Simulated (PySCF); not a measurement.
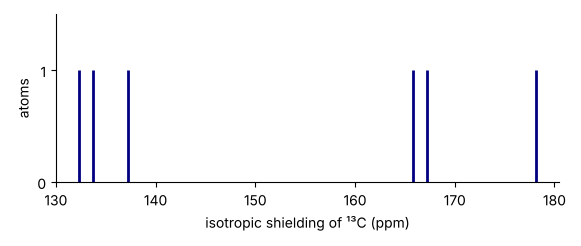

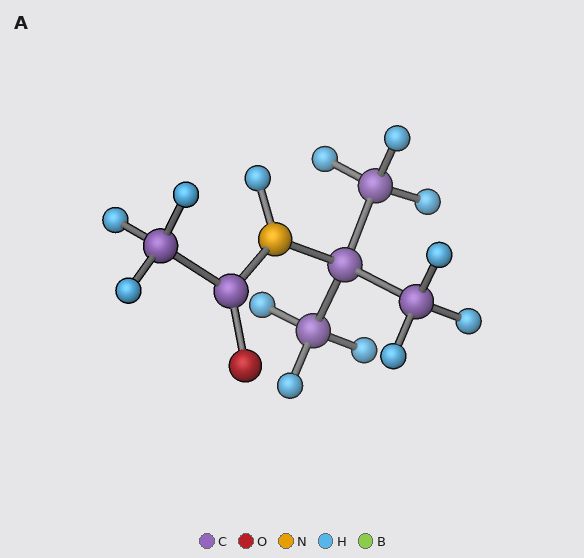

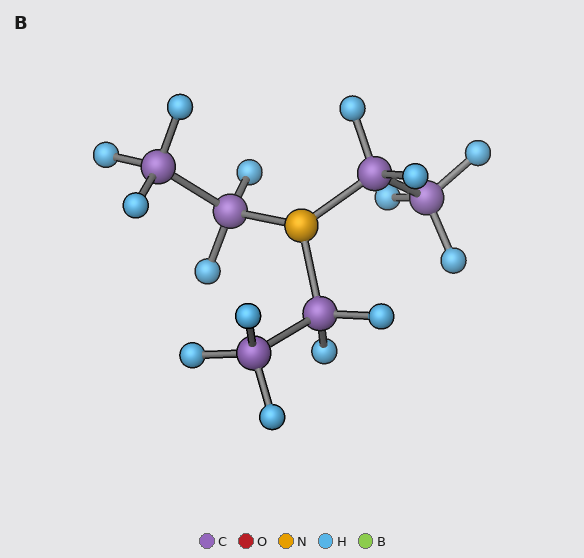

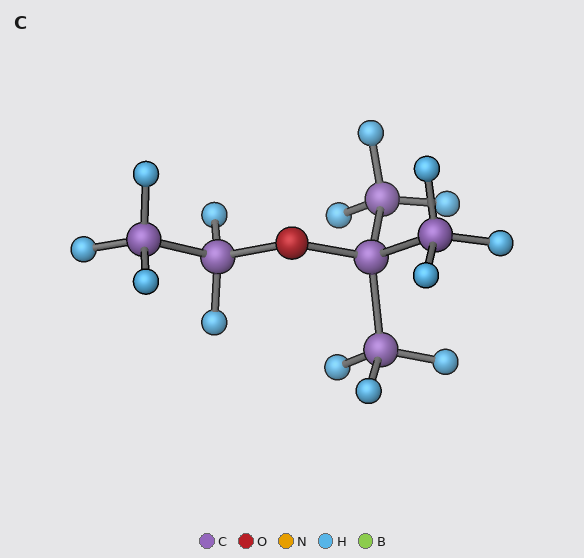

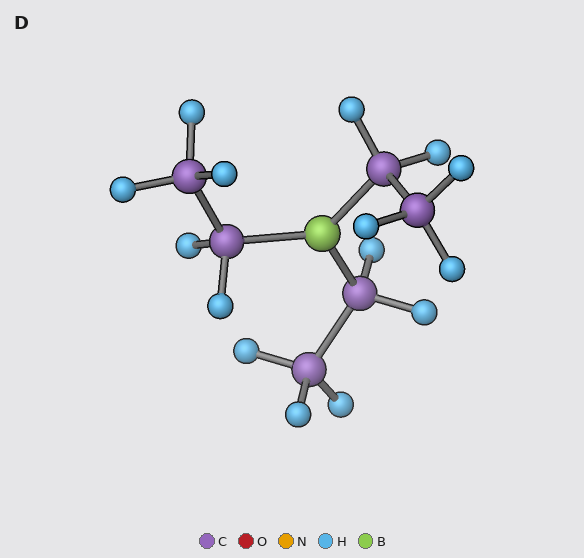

The sticks are computed shieldings of one of the molecules, for one fixed geometry (GFN2-xTB) with near-equal lines merged to their mean. Low shielding means a high chemical shift. Method: GIAO PBE0/pcSseg-1 NMR shielding, non-relativistic, gas phase (PySCF 2.14.0).

### Which molecule gives this pattern?

B, `CCN(CC)CC`. Its 6 C atoms give lines at 132.3, 133.7, 137.2, 165.8, 167.3, 178.2 ppm.

Time and hardware: 4 timed runs behind this (PBE0/pcSseg-1 NMR shielding; inputs of 21 to 22 atoms) took 28 to 31 s of wall time each, on one thread (processor not recorded).
